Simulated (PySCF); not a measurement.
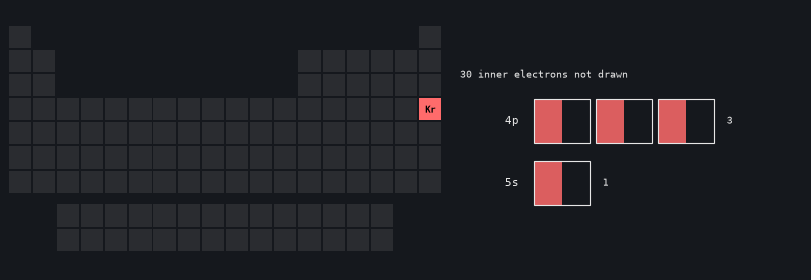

Left, the place of krypton in the periodic table; right, the outer shells of the nominal configuration: a box for each of the 2l + 1 orbitals, shaded by the share of the shell that is filled, with the electron count at the right.

Atomic calculation for Kr²⁺

Kr²⁺, configuration 1s2 2s2 2p6 3s2 3p6 3d10 4s2 4p3 5s1, multiplicity 3. Computed at this level: unrestricted r2SCAN, ANO-RCC-VTZP, spin-free X2C-1e, Gaussian nucleus (PySCF).

### Input file
```python
from pyscf import gto, scf, dft, mp, cc
import basis_set_exchange as bse
mol = gto.M(atom="Kr 0 0 0", charge=2, spin=2, symmetry="D2h",
            basis=gto.basis.parse(bse.get_basis("ANO-RCC-VTZP", elements=["Kr"], fmt="nwchem")),
            nucmod="G")
mf = dft.UKS(mol, xc="R2SCAN").sfx2c1e()
mf.irrep_nelec = {'Ag': (6, 7), 'B1g': (1, 1), 'B2g': (1, 1), 'B3g': (1, 1), 'B1u': (3, 2), 'B2u': (3, 2), 'B3u': (3, 2)}
mf.kernel()
```

The script is an equivalent of what the driver set up; the driver started from orbitals of its own, so the log can be shorter than this script's would be, and it computed the properties (radii, ⟨L²⟩, response) afterwards. It held the occupations shell by shell, which the script's counts by irreducible representation don't always enforce.

### The program's output (extracts)
```
damping factor = 0
level_shift factor = 0
DIIS = <class 'pyscf.scf.diis.CDIIS'>
diis_start_cycle = 1
diis_space = 10
diis_damp = 0
SCF conv_tol = 1e-09
SCF conv_tol_grad = None
number electrons alpha = 18  beta = 16
XC functionals = R2SCAN
    J. W. Furness, A. D. Kaplan, J. Ning, J. P. Perdew, and J. Sun.,  J. Phys. Chem. Lett. 11, 8208-8215 (2020)
    J. W. Furness, A. D. Kaplan, J. Ning, J. P. Perdew, and J. Sun.,  J. Phys. Chem. Lett. 11, 9248-9248 (2020)
    J. W. Furness, A. D. Kaplan, J. Ning, J. P. Perdew, and J. Sun.,  J. Phys. Chem. Lett. 11, 8208-8215 (2020)
    J. W. Furness, A. D. Kaplan, J. Ning, J. P. Perdew, and J. Sun.,  J. Phys. Chem. Lett. 11, 9248-9248 (2020)
cycle= 1 E= -2787.83082070328  delta_E= -0.00599  |g|= 0.0718  |ddm|= 0.0598
cycle= 2 E= -2787.83123606513  delta_E= -0.000415  |g|= 0.039  |ddm|= 0.0206
cycle= 3 E= -2787.83143050561  delta_E= -0.000194  |g|= 0.000762  |ddm|= 0.00822
cycle= 4 E= -2787.83143060759  delta_E= -1.02e-07  |g|= 2.17e-05  |ddm|= 0.00022
cycle= 5 E= -2787.83143060784  delta_E= -2.52e-10  |g|= 3.58e-07  |ddm|= 1.88e-05
converged SCF energy = -2787.83143060784  <S^2> = 3.0007898  2S+1 = 3.6059894
```

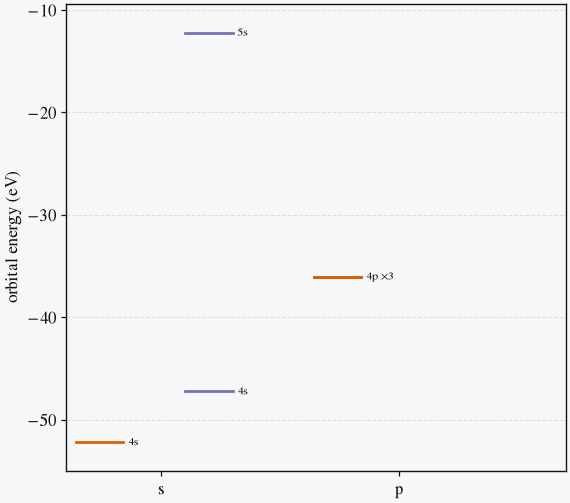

Orbital energies of the mean field, from the top down to −52.2 eV, by angular momentum, α spin at the left of each column and β at the right; ×n counts the orbitals under one label. Empty levels that the record names by l alone aren't drawn. The highest filled orbital is 5s β at −12.2 eV, the lowest empty one p β at −31.5 eV.

### Key numbers

- outcome: converged
- total energy: −2787.8314 hartree
- ⟨S²⟩: 3.001
- SCF iterations: 5
- hardware: 1 CPU thread, shared host
- CPU time: 1.3 s (integrals apart)

### Remarks

The driver held the occupations shell by shell, and empty p levels lie below the filled 5s. This is not the ground configuration of the species. ⟨S²⟩ is 3.00 where a pure state of this multiplicity has 2.00, so the determinant is spin-contaminated.
